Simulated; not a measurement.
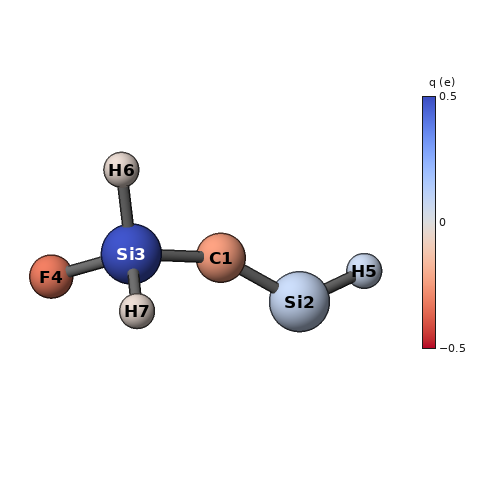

Atoms are coloured by their Mulliken charges. The geometry was computed by an optimisation with PBE0-D4/def2-TZVP. No frequency run is at hand to confirm it as a minimum. Level of theory: RKS PBE0-D4/def2-TZVP.

List the Mulliken charges.

```json
{"atom": "C1", "value (e)": "−0.24"}
{"atom": "Si2", "value (e)": "0.08"}
{"atom": "Si3", "value (e)": "0.48"}
{"atom": "F4", "value (e)": "−0.32"}
{"atom": "H5", "value (e)": "0.07"}
{"atom": "H6", "value (e)": "−0.04"}
{"atom": "H7", "value (e)": "−0.04"}
```

Mulliken values depend strongly on the basis set and can even reverse the polarity of a bond.

Run time: the PBE0-D4/def2-TZVP run behind this (7 atoms in its input) took 19 s (wall time) on 2 threads of Intel Xeon Platinum 8488C. The host was shared, and the program was a development build.
